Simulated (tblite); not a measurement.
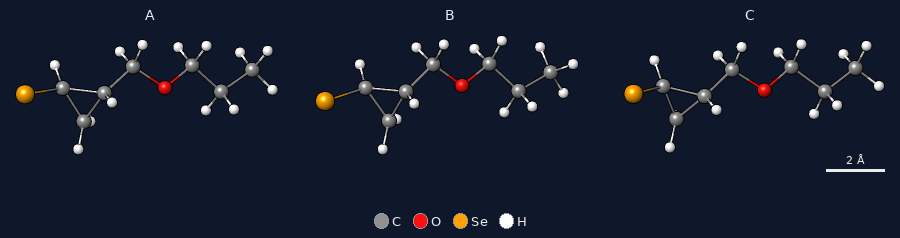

3 geometries from one relaxation of C7H13OSe (charge −1), in shuffled order. A ball-and-stick model, seen at a tilt.

Computed with GFN2-xTB geometry optimisation, gas phase (tblite). 

Put them in the order of the run, from the start to the converged end.

B, A, C. They are steps 0, 57, 141, at +11.2 kcal/mol, +0.45 kcal/mol relative to the last. Over 141 geometry steps the energy falls by 11.2 kcal/mol. The atom that moves furthest after the best rigid fit is the Se atom (0.76 Å). Largest moves by element: Se 0.76 Å, H 0.75 Å, C 0.45 Å, O 0.21 Å. Near-neighbour distances that change, for instance: C–O 1.371 → 1.419 Å, C–C 1.489 → 1.525 Å, C–H 1.117 → 1.083 Å, C–H 1.129 → 1.104 Å. Among the angles between lasting bonds that change: C–C–C 112.8° → 120.2°, Se–C–H 117.5° → 111.0°, C–C–Se 115.6° → 121.7°. Groups turn about C–C by about 25°, C–C by about 25°.

The GFN2-xTB geometry optimisation behind this (22 atoms in its input) took 1.2 s on one thread of Arm Neoverse V1, with a peak memory of 0.18 GiB. The host was shared with other jobs, which can slow a run.
